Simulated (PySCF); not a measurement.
## BSi$_{3}$NH$_{8}$: EPR calculation

System: BSi$_{3}$NH$_{8}$, multiplicity 3, SMILES [SiH3]B[Si]N[SiH3].
Method: UKS BHandHLYP, IGLO-III on B N Si, pcH-1 on H, non-relativistic, mean-field spin-orbit, GIAO (PySCF 2.14.0).

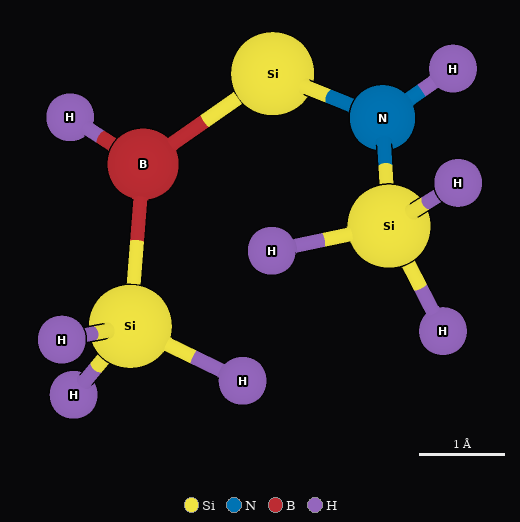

Figure 1. The structure (ball-and-stick view, seen at a tilt). Bond lengths as drawn: B–H 1.21 Å, B–Si 1.92 to 2.01 Å, H–N 1.02 Å, H–Si 1.49 to 1.50 Å and N–Si 1.72 to 1.77 Å.

### Key numbers

- outcome: converged
- total energy: −952.834493 hartree
- ⟨S²⟩: 2.006
- isotropic g: 2.0014
- hardware: 1 CPU thread, shared host
- wall time: 2.1 min
- peak memory: 0.93 GiB

### Input
```
{"job": {"kind": "epr", "xc": "BHandHLYP"}, "charge": 0, "multiplicity": 3}
Si    -1.900833     0.244661     0.679132
N     -0.673427     1.275392     1.316451
Si     1.085783     1.117225     1.305692
B     -1.624612    -1.057962    -0.709333
Si     0.132049    -1.233291    -1.660722
H     -1.018645     2.057760     1.869826
H      1.418308    -0.320792     1.109943
H      1.724978     1.940072     0.237881
H      1.585484     1.588155     2.632772
H     -2.570992    -1.761533    -0.970713
H      0.980530    -2.325393    -1.075913
H     -0.082349    -1.562238    -3.108327
H      0.956595     0.019483    -1.614910
```

The first line tells a small driver script what to run in PySCF; the rest is the geometry in Å.

Launch command:
```bash
OMP_NUM_THREADS=1 python <driver script> task.json out
```

### Output
```
UKS, coarse grid
  cycle   1  E = -952.78475575  |g| = 2.94e-01
  cycle   2  E = -952.80433225  |g| = 2.57e-01
  cycle   3  E = -952.83232407  |g| = 5.68e-02
  cycle   4  E = -952.83401897  |g| = 2.06e-02
  cycle   5  E = -952.83435635  |g| = 7.27e-03
  cycle   6  E = -952.83443063  |g| = 2.81e-03
  cycle   7  E = -952.83446418  |g| = 1.35e-03
  cycle   8  E = -952.83447354  |g| = 6.44e-04
UKS, final grid
  cycle   1  E = -952.83449152  |g| = 3.96e-04
  cycle   2  E = -952.83449214  |g| = 2.80e-04
  cycle   3  E = -952.83449243  |g| = 1.79e-04
  cycle   4  E = -952.83449265  |g| = 5.40e-05
  cycle   5  E = -952.83449266  |g| = 9.80e-06
E = -952.83449266 Eh   <S^2> = 2.0056 (exact 2.0000)
g shifts (ppm)      1          2          3
  rmc          -121       -121       -121
  gc             27         23         64
  oz_so       -2941         11        443
  total       -3035        -87        385
hyperfine (MHz)  atom isotope    a_iso     a_fc   dipolar eigenvalues
    0  29Si    -216.61    -217.60    -57.80     -4.73     62.53
    1   14N      10.59      10.59     -2.83     -0.20      3.03
    2  29Si     -13.44     -13.46     -3.03      1.18      1.85
    3   11B      48.07      48.16    -16.57      2.47     14.10
    4  29Si     -15.63     -15.64     -6.27      2.69      3.59
    5    1H       4.06       4.05     -4.46     -3.19      7.65
    6    1H      -0.84      -0.84     -1.63     -0.89      2.52
    7    1H       3.73       3.73     -0.88     -0.79      1.67
    8    1H       4.12       4.12     -0.89     -0.76      1.65
    9    1H     -21.23     -21.21     -6.39     -3.03      9.42
   10    1H      23.25      23.25     -1.57     -0.83      2.40
   11    1H      18.66      18.66     -1.45     -0.83      2.28
   12    1H       0.89       0.89     -1.64     -1.15      2.80
zero-field splitting (cm-1)  D = 0.8480  E = 0.0114  (spin-spin 0.1360, spin-orbit 0.7527)
```

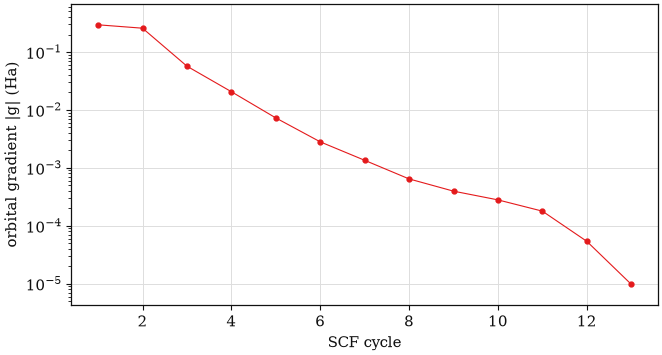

Figure 2. Convergence of the self-consistent field: orbital gradient |g| against the SCF cycle. All cycles printed in the log are drawn one after another.

Hardware used: one thread of Arm Neoverse V1. The machine was shared with other jobs.
